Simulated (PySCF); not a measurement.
# C₂H₄N₂O₂Si: NMR shifts at several levels of theory, part 2 of 2

PySCF 2.14.0. Atoms count from 0. Earlier steps stand in the parts before.

### 8 Nuclear shieldings: PBE0/cc-pVTZ

Job settings and geometry (Å):

```
{"job": {"kind": "nmr", "xc": "PBE0", "basis": "cc-pVTZ", "pop": true}, "charge": 0, "multiplicity": 1}
O     -1.893755    -0.718537     1.275678
Si    -1.281985     0.245776     0.073053
C      0.579481    -0.084674     0.074885
N      1.550870     0.456141    -0.737782
C      2.620256    -0.114916    -0.293034
O      2.402841    -0.953968     0.713080
N      1.054593    -0.931104     0.952076
H     -1.219190    -1.232142     1.737899
H     -1.515543     1.690407     0.344485
H     -1.839267    -0.112114    -1.259351
H      3.649915     0.002556    -0.630742
```

With the program's defaults for keys left out, this is: GIAO PBE0/cc-pVTZ NMR shielding, non-relativistic, gas phase.

Log:

```text
coarse grid: 10576 points
cycle   1  E = -627.5859970965  dE =  1.260e+00  |g| = 8.200e-01  |ddm| = 6.522e+00
cycle   2  E = -627.3947219936  dE =  1.913e-01  |g| = 1.307e+00  |ddm| = 2.285e+00
cycle   3  E = -627.7049738937  dE = -3.103e-01  |g| = 8.969e-02  |ddm| = 1.473e+00
cycle   4  E = -627.7057581479  dE = -7.843e-04  |g| = 6.122e-02  |ddm| = 1.546e-01
cycle   5  E = -627.7064835265  dE = -7.254e-04  |g| = 2.209e-02  |ddm| = 8.940e-02
cycle   6  E = -627.7065707584  dE = -8.723e-05  |g| = 8.064e-03  |ddm| = 2.830e-02
cycle   7  E = -627.7065826548  dE = -1.190e-05  |g| = 1.191e-03  |ddm| = 9.859e-03
cycle   8  E = -627.7065829109  dE = -2.561e-07  |g| = 6.290e-04  |ddm| = 2.003e-03
final grid: 100232 points
cycle   9  E = -627.6997480939  dE = -4.263e-05  |g| = 9.971e-03  |ddm| = 6.531e-02
cycle  10  E = -627.6997055673  dE =  4.253e-05  |g| = 1.825e-02  |ddm| = 2.942e-02
cycle  11  E = -627.6997642023  dE = -5.863e-05  |g| = 2.112e-03  |ddm| = 1.922e-02
cycle  12  E = -627.6997651220  dE = -9.197e-07  |g| = 5.630e-04  |ddm| = 2.941e-03
cycle  13  E = -627.6997651756  dE = -5.364e-08  |g| = 2.096e-04  |ddm| = 8.190e-04
cycle  14  E = -627.6997651844  dE = -8.760e-09  |g| = 6.478e-05  |ddm| = 3.113e-04
cycle  15  E = -627.6997651852  dE = -8.420e-10  |g| = 2.221e-05  |ddm| = 1.058e-04
converged SCF energy = -627.6997651852

GIAO shielding tensors (ppm)
atom      isotropic    diamagn.    paramagn.     s11        s22        s33       span
  0 O      327.729     381.856     -54.127    309.826    312.275    361.086     51.260
  1 Si     384.393     886.673    -502.280    324.004    376.081    453.096    129.092
  2 C       15.770     250.705    -234.935    -75.521      7.572    115.258    190.780
  3 N      -15.251     328.147    -343.398   -189.841    -71.227    215.315    405.155
  4 C       19.462     260.162    -240.699    -65.413     24.917     98.883    164.297
  5 O      -90.574     393.003    -483.577   -217.121   -174.276    119.675    336.796
  6 N     -132.303     326.286    -458.589   -343.344   -126.525     72.959    416.303
  7 H       29.097      31.869      -2.772     18.550     25.684     43.056     24.506
  8 H       25.816      29.193      -3.377     22.562     24.443     30.443      7.881
  9 H       25.817      29.311      -3.493     22.558     24.442     30.452      7.895
 10 H       22.617      28.463      -5.845     20.264     22.840     24.748      4.484
```

Run time: 55 s. Hardware: 1 thread of Arm Neoverse V1, shared host; peak memory 0.93 GiB.

Key values: δ C2 171.5, C4 167.8, O5 425.4, O0 7.1, H10 8.67, H8 5.47 ppm (means over like atoms).

### 9 Shielding tensors: PBE0/aug-cc-pVDZ

Same as in step 8 but for these lines:

```diff
@@ -1,2 +1,2 @@
-{"job": {"kind": "nmr", "xc": "PBE0", "basis": "cc-pVTZ", "pop": true}, "charge": 0, "multiplicity": 1}
+{"job": {"kind": "nmr", "xc": "PBE0", "basis": "aug-cc-pVDZ", "pop": true}, "charge": 0, "multiplicity": 1}
 O     -1.893755    -0.718537     1.275678
```

Level: GIAO PBE0/aug-cc-pVDZ NMR shielding, non-relativistic, gas phase.

Log:

```text
coarse grid: 10576 points
cycle   1  E = -627.4825988307  dE =  1.298e+00  |g| = 7.665e-01  |ddm| = 8.069e+00
cycle   2  E = -627.2942529621  dE =  1.883e-01  |g| = 1.243e+00  |ddm| = 2.850e+00
cycle   3  E = -627.5962191869  dE = -3.020e-01  |g| = 8.309e-02  |ddm| = 1.798e+00
cycle   4  E = -627.5969981017  dE = -7.789e-04  |g| = 5.560e-02  |ddm| = 2.353e-01
cycle   5  E = -627.5976214025  dE = -6.233e-04  |g| = 1.855e-02  |ddm| = 9.313e-02
cycle   6  E = -627.5976837236  dE = -6.232e-05  |g| = 8.089e-03  |ddm| = 2.930e-02
cycle   7  E = -627.5976965998  dE = -1.288e-05  |g| = 9.265e-04  |ddm| = 1.137e-02
cycle   8  E = -627.5976967686  dE = -1.688e-07  |g| = 4.761e-04  |ddm| = 2.189e-03
final grid: 100232 points
cycle   9  E = -627.6109891747  dE = -1.712e-05  |g| = 9.061e-03  |ddm| = 9.692e-02
cycle  10  E = -627.6109497742  dE =  3.940e-05  |g| = 1.694e-02  |ddm| = 3.180e-02
cycle  11  E = -627.6110046159  dE = -5.484e-05  |g| = 1.866e-03  |ddm| = 2.046e-02
cycle  12  E = -627.6110053926  dE = -7.767e-07  |g| = 4.195e-04  |ddm| = 3.108e-03
cycle  13  E = -627.6110054262  dE = -3.359e-08  |g| = 1.600e-04  |ddm| = 7.771e-04
cycle  14  E = -627.6110054313  dE = -5.064e-09  |g| = 5.660e-05  |ddm| = 2.812e-04
cycle  15  E = -627.6110054320  dE = -7.210e-10  |g| = 1.872e-05  |ddm| = 1.091e-04
converged SCF energy = -627.6110054320

GIAO shielding tensors (ppm)
atom      isotropic    diamagn.    paramagn.     s11        s22        s33       span
  0 O      334.051     370.788     -36.737    315.916    317.805    368.431     52.515
  1 Si     442.795     893.161    -450.366    389.154    422.377    516.853    127.698
  2 C       28.611     238.014    -209.402    -57.204     18.869    124.169    181.373
  3 N        7.180     303.449    -296.270   -155.293    -46.515    223.347    378.641
  4 C       32.735     274.446    -241.711    -47.594     36.302    109.498    157.092
  5 O      -65.219     390.259    -455.479   -178.801   -147.913    131.056    309.856
  6 N     -104.045     310.506    -414.551   -297.710   -101.751     87.327    385.037
  7 H       29.694      30.973      -1.279     19.256     26.367     43.460     24.205
  8 H       25.775      28.839      -3.064     22.306     24.405     30.613      8.307
  9 H       25.777      29.015      -3.239     22.301     24.408     30.621      8.320
 10 H       22.568      30.262      -7.694     20.250     22.903     24.551      4.302
```

Run time: 28 s. Hardware: 1 thread of Arm Neoverse V1, shared host; peak memory 0.91 GiB.

Key values: δ C2 166.5, C4 162.4, O5 401.1, O0 1.9, H10 8.83, H8 5.62 ppm (means over like atoms).

### 10 Nuclear shieldings: PBE0/IGLO-III

Same as in step 9 but for these lines:

```diff
@@ -1,2 +1,2 @@
-{"job": {"kind": "nmr", "xc": "PBE0", "basis": "aug-cc-pVDZ", "pop": true}, "charge": 0, "multiplicity": 1}
+{"job": {"kind": "nmr", "xc": "PBE0", "basis": "IGLO-III", "pop": true}, "charge": 0, "multiplicity": 1}
 O     -1.893755    -0.718537     1.275678
```

Level: GIAO PBE0/IGLO-III NMR shielding, non-relativistic, gas phase.

Log:

```text
coarse grid: 10576 points
cycle   1  E = -627.5908579554  dE =  1.247e+00  |g| = 8.348e-01  |ddm| = 2.508e+00
cycle   2  E = -627.3890387752  dE =  2.018e-01  |g| = 1.334e+00  |ddm| = 8.928e-01
cycle   3  E = -627.7110529320  dE = -3.220e-01  |g| = 9.991e-02  |ddm| = 6.033e-01
cycle   4  E = -627.7120856751  dE = -1.033e-03  |g| = 6.212e-02  |ddm| = 7.428e-02
cycle   5  E = -627.7128014103  dE = -7.157e-04  |g| = 2.433e-02  |ddm| = 3.708e-02
cycle   6  E = -627.7129083899  dE = -1.070e-04  |g| = 8.564e-03  |ddm| = 1.275e-02
cycle   7  E = -627.7129217583  dE = -1.337e-05  |g| = 1.343e-03  |ddm| = 4.058e-03
cycle   8  E = -627.7129220788  dE = -3.205e-07  |g| = 6.651e-04  |ddm| = 9.479e-04
final grid: 100232 points
cycle   9  E = -627.7167107940  dE = -8.624e-05  |g| = 9.258e-03  |ddm| = 3.632e-02
cycle  10  E = -627.7166759079  dE =  3.489e-05  |g| = 1.650e-02  |ddm| = 9.824e-03
cycle  11  E = -627.7167238940  dE = -4.799e-05  |g| = 2.140e-03  |ddm| = 6.804e-03
cycle  12  E = -627.7167247507  dE = -8.567e-07  |g| = 7.712e-04  |ddm| = 1.253e-03
cycle  13  E = -627.7167248564  dE = -1.057e-07  |g| = 2.692e-04  |ddm| = 3.996e-04
cycle  14  E = -627.7167248708  dE = -1.442e-08  |g| = 7.134e-05  |ddm| = 1.578e-04
cycle  15  E = -627.7167248718  dE = -9.883e-10  |g| = 2.564e-05  |ddm| = 4.407e-05
converged SCF energy = -627.7167248718

GIAO shielding tensors (ppm)
atom      isotropic    diamagn.    paramagn.     s11        s22        s33       span
  0 O      320.677     385.836     -65.159    304.393    306.409    351.228     46.836
  1 Si     378.968     891.478    -512.510    317.006    369.618    450.279    133.273
  2 C        6.568     250.177    -243.609    -86.676     -2.987    109.367    196.044
  3 N      -22.843     331.116    -353.959   -198.412    -81.701    211.586    409.997
  4 C       11.645     254.478    -242.833    -74.651     17.451     92.135    166.786
  5 O     -101.576     391.041    -492.617   -230.015   -185.423    110.710    340.725
  6 N     -144.832     328.409    -473.241   -357.292   -140.886     63.681    420.974
  7 H       29.309      32.246      -2.937     18.970     26.006     42.952     23.981
  8 H       25.786      29.259      -3.473     22.581     24.470     30.308      7.726
  9 H       25.788      29.376      -3.588     22.576     24.472     30.317      7.741
 10 H       22.633      27.527      -4.895     20.147     22.982     24.770      4.623
```

Run time: 47 s. Hardware: 1 thread of Arm Neoverse V1, shared host; peak memory 1.1 GiB.

This run: δ C2 177.2, C4 172.1, O5 428.8, O0 6.5, H10 8.74, H8 5.59 ppm (means over like atoms).

### 11 Shielding tensors: PBE0/pcSseg-0

Same as in step 10 but for these lines:

```diff
@@ -1,2 +1,2 @@
-{"job": {"kind": "nmr", "xc": "PBE0", "basis": "IGLO-III", "pop": true}, "charge": 0, "multiplicity": 1}
+{"job": {"kind": "nmr", "xc": "PBE0", "basis": "pcSseg-0", "pop": true}, "charge": 0, "multiplicity": 1}
 O     -1.893755    -0.718537     1.275678
```

With the program's defaults for keys left out, this is: GIAO PBE0/pcSseg-0 NMR shielding, non-relativistic, gas phase.

Log:

```text
coarse grid: 10576 points
cycle   1  E = -626.2543555577  dE =  1.342e+00  |g| = 7.584e-01  |ddm| = 3.827e+00
cycle   2  E = -626.1004073035  dE =  1.539e-01  |g| = 1.187e+00  |ddm| = 2.215e+00
cycle   3  E = -626.3727685701  dE = -2.724e-01  |g| = 6.885e-02  |ddm| = 1.462e+00
cycle   4  E = -626.3728351946  dE = -6.662e-05  |g| = 6.884e-02  |ddm| = 1.494e-01
cycle   5  E = -626.3738758457  dE = -1.041e-03  |g| = 1.490e-02  |ddm| = 7.703e-02
cycle   6  E = -626.3739196584  dE = -4.381e-05  |g| = 5.440e-03  |ddm| = 1.810e-02
cycle   7  E = -626.3739254822  dE = -5.824e-06  |g| = 1.162e-03  |ddm| = 5.531e-03
final grid: 100232 points
cycle   8  E = -626.3586921257  dE = -2.165e-05  |g| = 4.211e-03  |ddm| = 1.832e-02
cycle   9  E = -626.3586865910  dE =  5.535e-06  |g| = 6.826e-03  |ddm| = 1.070e-02
cycle  10  E = -626.3586957256  dE = -9.135e-06  |g| = 1.148e-03  |ddm| = 6.768e-03
cycle  11  E = -626.3586959825  dE = -2.569e-07  |g| = 3.074e-04  |ddm| = 1.258e-03
cycle  12  E = -626.3586960000  dE = -1.746e-08  |g| = 1.084e-04  |ddm| = 3.798e-04
cycle  13  E = -626.3586960023  dE = -2.300e-09  |g| = 4.749e-05  |ddm| = 1.401e-04
cycle  14  E = -626.3586960027  dE = -4.565e-10  |g| = 6.521e-06  |ddm| = 5.407e-05
converged SCF energy = -626.3586960027

GIAO shielding tensors (ppm)
atom      isotropic    diamagn.    paramagn.     s11        s22        s33       span
  0 O      371.113     396.341     -25.228    300.851    345.514    466.973    166.122
  1 Si     389.795     875.076    -485.281    320.784    375.234    473.367    152.583
  2 C       11.206     254.977    -243.771    -86.725      5.269    115.074    201.799
  3 N      -32.149     326.544    -358.693   -250.862    -80.358    234.774    485.636
  4 C       10.765     257.517    -246.752    -73.253      6.187     99.360    172.612
  5 O     -115.503     415.612    -531.115   -260.949   -219.745    134.185    395.134
  6 N     -157.327     324.729    -482.057   -398.119   -145.972     72.109    470.228
  7 H       31.511      29.933       1.578     20.450     28.438     45.645     25.195
  8 H       26.245      26.808      -0.563     22.232     24.355     32.148      9.916
  9 H       26.248      26.788      -0.540     22.234     24.357     32.153      9.918
 10 H       23.954      27.492      -3.538     22.780     23.055     26.028      3.248
```

Wall time 6.6 s (1 thread of Arm Neoverse V1, shared host); peak memory 0.46 GiB.

Key values: δ C4 182.8, C2 182.3, O5 453.4, O0 -33.3, H10 8.88, H8 6.59 ppm (means over like atoms).

### 12 Nuclear shieldings: PBE0/pcSseg-2

Same as in step 11 but for these lines:

```diff
@@ -1,2 +1,2 @@
-{"job": {"kind": "nmr", "xc": "PBE0", "basis": "pcSseg-0", "pop": true}, "charge": 0, "multiplicity": 1}
+{"job": {"kind": "nmr", "xc": "PBE0", "basis": "pcSseg-2", "pop": true}, "charge": 0, "multiplicity": 1}
 O     -1.893755    -0.718537     1.275678
```

Level: GIAO PBE0/pcSseg-2 NMR shielding, non-relativistic, gas phase.

Log:

```text
coarse grid: 10576 points
cycle   1  E = -627.5937075876  dE =  1.246e+00  |g| = 8.257e-01  |ddm| = 2.559e+00
cycle   2  E = -627.3950451220  dE =  1.987e-01  |g| = 1.314e+00  |ddm| = 1.286e+00
cycle   3  E = -627.7134810581  dE = -3.184e-01  |g| = 9.822e-02  |ddm| = 9.528e-01
cycle   4  E = -627.7145618632  dE = -1.081e-03  |g| = 5.901e-02  |ddm| = 7.990e-02
cycle   5  E = -627.7152032062  dE = -6.413e-04  |g| = 2.380e-02  |ddm| = 4.217e-02
cycle   6  E = -627.7153073225  dE = -1.041e-04  |g| = 8.448e-03  |ddm| = 1.409e-02
cycle   7  E = -627.7153204954  dE = -1.317e-05  |g| = 1.263e-03  |ddm| = 4.466e-03
cycle   8  E = -627.7153207861  dE = -2.907e-07  |g| = 6.025e-04  |ddm| = 1.035e-03
final grid: 100232 points
cycle   9  E = -627.7178105136  dE = -6.430e-05  |g| = 8.913e-03  |ddm| = 2.939e-02
cycle  10  E = -627.7177759315  dE =  3.458e-05  |g| = 1.634e-02  |ddm| = 1.157e-02
cycle  11  E = -627.7178240033  dE = -4.807e-05  |g| = 1.917e-03  |ddm| = 7.773e-03
cycle  12  E = -627.7178247449  dE = -7.416e-07  |g| = 5.927e-04  |ddm| = 1.337e-03
cycle  13  E = -627.7178248056  dE = -6.068e-08  |g| = 2.349e-04  |ddm| = 3.956e-04
cycle  14  E = -627.7178248167  dE = -1.115e-08  |g| = 6.268e-05  |ddm| = 1.573e-04
cycle  15  E = -627.7178248175  dE = -7.598e-10  |g| = 2.459e-05  |ddm| = 4.867e-05
converged SCF energy = -627.7178248175

GIAO shielding tensors (ppm)
atom      isotropic    diamagn.    paramagn.     s11        s22        s33       span
  0 O      321.999     385.805     -63.806    303.188    308.751    354.060     50.872
  1 Si     372.824     876.735    -503.912    310.818    362.913    444.739    133.920
  2 C        5.718     255.855    -250.137    -88.729     -3.797    109.680    198.409
  3 N      -25.434     321.643    -347.076   -203.698    -85.114    212.511    416.209
  4 C       10.429     257.409    -246.980    -76.665     15.831     92.120    168.785
  5 O     -104.080     386.422    -490.502   -234.250   -189.023    111.034    345.284
  6 N     -148.064     323.723    -471.787   -365.004   -143.255     64.068    429.072
  7 H       28.914      32.159      -3.246     18.575     25.331     42.835     24.260
  8 H       25.783      29.143      -3.360     22.610     24.412     30.327      7.717
  9 H       25.784      29.259      -3.475     22.602     24.410     30.339      7.737
 10 H       22.521      28.233      -5.712     20.057     22.835     24.670      4.614
```

Run time: 65 s. Hardware: 1 thread of Arm Neoverse V1, shared host; peak memory 1.2 GiB.

In short: δ C2 178.4, C4 173.7, O5 432.2, O0 6.2, H10 8.72, H8 5.46 ppm (means over like atoms).

### 13 Side by side: NMR shifts

Shifts (ppm) of some atoms, chosen among heavy atoms and hydrogens apart, means over like atoms, with basis size and wall time:

```csv
run,H8,H7,O5,O0,Si1,N6,N3,functions,time
PBE0/6-31G*,5.75,1.91,380.1,-7.4,-6.9,356.6,247.3,110,11 s
"PBE0/6-311+G(2d,p)",5.68,1.86,417.7,3.8,-30.4,393.2,275.0,221,34 s
PBE0/def2-SVP,5.44,1.96,406.0,3.8,-35.6,378.8,266.5,122,14 s
PBE0/def2-TZVP,5.66,1.98,428.1,10.2,-30.8,401.9,282.4,247,44 s
PBE0/cc-pVDZ,5.37,1.69,409.7,1.2,-29.6,380.6,267.5,122,13 s
PBE0/cc-pVTZ,5.47,2.19,425.4,7.1,-24.4,399.1,282.0,270,55 s
PBE0/aug-cc-pVDZ,5.62,1.70,401.1,1.9,-26.1,373.9,262.7,201,28 s
PBE0/IGLO-III,5.59,2.06,428.8,6.5,-33.6,405.4,283.4,294,47 s
PBE0/pcSseg-0,6.59,1.32,453.4,-33.3,-41.3,423.3,298.2,75,6.6 s
PBE0/pcSseg-2,5.46,2.33,432.2,6.2,-31.5,409.8,287.1,315,65 s
```

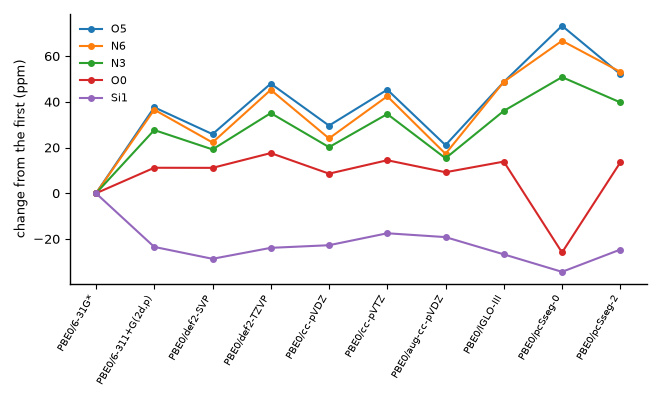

How five of the tabulated atoms move from run to run.

### 14 Summary of results

This closing draws on all 2 parts.

| quantity | value |
| --- | --- |
| point group | Cs |
| rotational constants (main isotopes) | 6.22, 1.47, 1.21 GHz |
| 13C shifts against TMS (PBE0/6-31G*) | 160.4, 156.3 ppm |
| 1H shifts against TMS (PBE0/6-31G*, means over atoms taken as alike) | 8.40, 5.75, 1.91 ppm |
| 17O shifts against H2O (PBE0/6-31G*) | 380.1, -7.4 ppm |
| 29Si shifts against TMS (PBE0/6-31G*) | -6.9 ppm |
| 15N shifts against NH3 (PBE0/6-31G*) | 356.6, 247.3 ppm |
| range of the shift of O5 | 380.1 to 453.4 ppm |

In words: Single values in the summary come from the first sound run of each kind (PBE0/6-31G*), which need not be the best level. The start of the PBE0/def2-SVP relaxation was shaken at random by about 0.01 Å, so part of the energy gained, and of the first lengths quoted, undoes that. Relaxing lowered the energy by 0.204 eV in 8 steps; the close pair that moved most is Si1–H9, from 1.447 to 1.488 Å. NICS(1)zz of -30 ppm above the planar ring from C2 marks a diatropic (aromatic) ring current. In ppm, O5 moves most: its shift spreads over 73.3 ppm, from 380.1 (PBE0/6-31G*) to 453.4 (PBE0/pcSseg-0).
